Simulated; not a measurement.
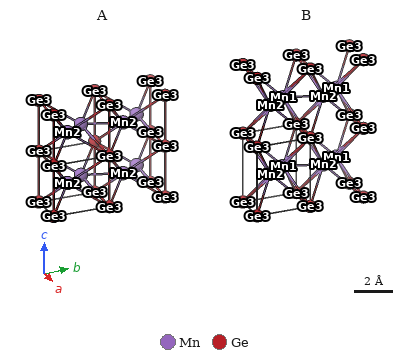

Two geometries of solid Mn2Ge (a generated structure, set up in P6/mmm) (coarse preliminary run), drawn at one scale. One is the start of a relaxation, the other its converged end. Style: ball-and-stick. Shown: the cell of the calculation, repeated 1 × 2 × 2 with one cell outlined, slightly off an axis.

Computed with DFT PBE, scalar-relativistic, plane waves, PAW. Set-up: plane-wave cutoff 420 eV; k-point mesh 6 × 6 × 6; occupations gaussian; smearing width 0.1 eV; collinear spin; cell and atoms relaxed; force threshold 0.04 eV/Å; at most 70 steps.

**Which of the two is the end point?**

Structure A is the relaxed one. Over 7 accepted moves (9 points after the start) the energy falls by 307 meV per atom. All forces vanish by symmetry, so only the cell relaxes. The pressure goes from −10.03 to −0.05 GPa. At 2 points the geometry stayed and the basis and grid were re-selected for the new cell (energy shift of 0.3 meV per atom at most each time). The atoms keep their places relative to the cell (all moves are under 0.005 Å). The volume changes by −19.1 %, with a = b 3.756 → 3.930 Å (+4.6 %), c 3.710 → 2.741 Å (−26.1 %). Some distances before and after: Mn1–Mn1 3.710 → 2.741 Å, Ge3–Ge3 3.710 → 2.741 Å, Mn1–Ge3 2.853 → 2.651 Å, Mn1–Mn2 2.168 → 2.269 Å. The space group stays P6/mmm (No. 191). The program noted that the starting moments weren't kept. The run may lie on a higher electronic state than the lowest, so the end point isn't shown to be the ground-state structure. Cost: 2.6 min on 1 thread of AMD EPYC (Zen 3), on a shared host, peak memory 0.4 GiB.
